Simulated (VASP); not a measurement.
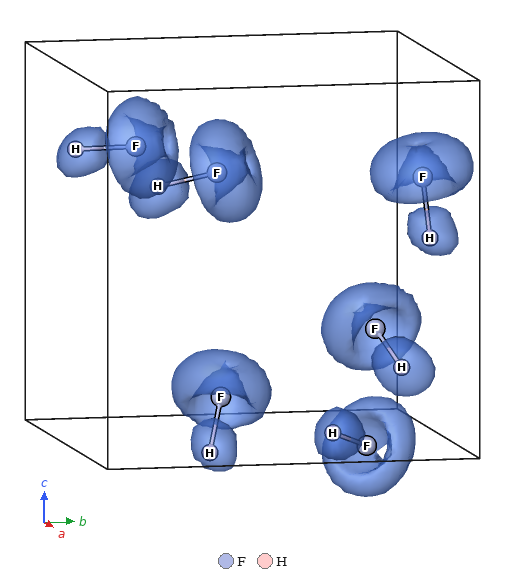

HF (amorphous cell). Isosurface of the electron localisation function at 0.8 (blue), seen slightly off an axis. Only the valence region is drawn (cores and ρ < 0.01 e/Å³ removed). Sticks mark near contacts.

Not relaxed (largest force 1.6 eV/Å).

Method: VASP Kohn-Sham DFT of a periodic cell, PBE with D3(BJ), VASP PAW PBE potentials, recommended (VASP).

In a PAW calculation such maps are meaningful between the atoms, not at the nuclei.

Question: Describe the localisation domains.

Answer: The ELF exceeds this value in six regions around hydrogen nuclei and six regions wrapped around F (the valence shell of each), counted in one cell of 12 atoms. Regions shared between cells count once.

Values along the shortest contacts:
F–H (0.93 Å): the ELF climbs to about 0.95 towards the hydrogen, as it does in any bond to H (an ordinary covalent bond to hydrogen). F–H (0.98 Å): the ELF climbs to about 0.95 towards the hydrogen; a covalent bond by its length.

Question: Does the calculation make it a metal, or give it a gap?

Answer: It is gapped, with a Kohn–Sham gap of 6.3 eV at the Γ point, the only k-point used.

Cost: the PBE+D3(BJ) single point behind this (12 atoms in its input) took 8.7 s (wall time) on one MPI rank of Intel Xeon 6975P-C (Granite Rapids). Launch command: `mpirun -np 1 vasp_gam > vasp.out`. The host was shared with other jobs.
